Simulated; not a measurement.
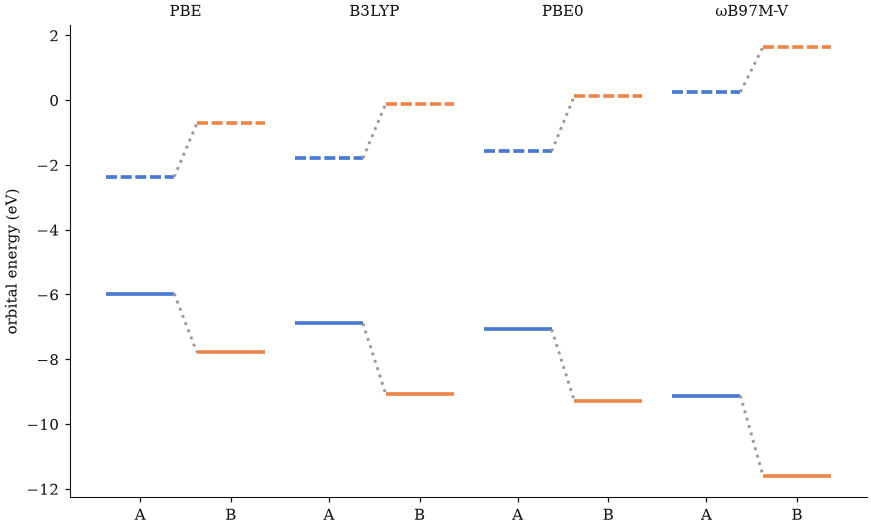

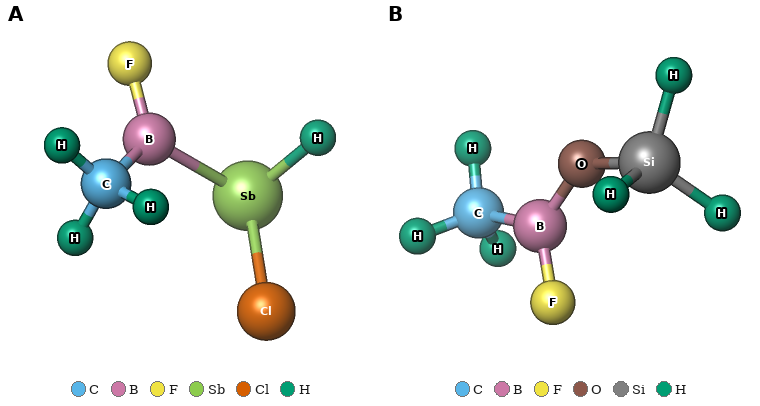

One change: A, CH₄BClFSb (SMILES C[B](F)[SbH][Cl]), becomes B, CH₆BFOSi (SMILES CB(F)O[SiH3]). SbHCl (bound through Sb) on B is replaced by SiH₃O (bound through O). HOMO (solid) and LUMO (dashed) computed in def2-TZVPP at PBE0-D4/def2-TZVP geometries, both minima by their frequencies, gas phase. Empty levels above zero depend strongly on the basis.

What does the change do to HOMO and LUMO?

Answer. PBE: the HOMO falls by 1.82 eV, the LUMO rises by 1.65 eV, and the separation goes from 3.60 to 7.07 eV. B3LYP: the HOMO falls by 2.18 eV, the LUMO rises by 1.68 eV, and the separation goes from 5.10 to 8.95 eV. PBE0: the HOMO falls by 2.20 eV, the LUMO rises by 1.71 eV, and the separation goes from 5.50 to 9.41 eV. ωB97M-V: the HOMO falls by 2.48 eV, the LUMO rises by 1.40 eV, and the separation goes from 9.37 to 13.25 eV.

Do the functionals agree on the effect?

Answer. They agree on the direction for both levels; the HOMO shift lies between −2.48 and −1.82 eV and the LUMO shift between 1.40 and 1.71 eV, while the separations themselves differ by up to 6.2 eV between functionals.

Caveats: core potentials past krypton; spin-orbit coupling is left out, and with Sb it can shift these values; one conformer of each flexible molecule.
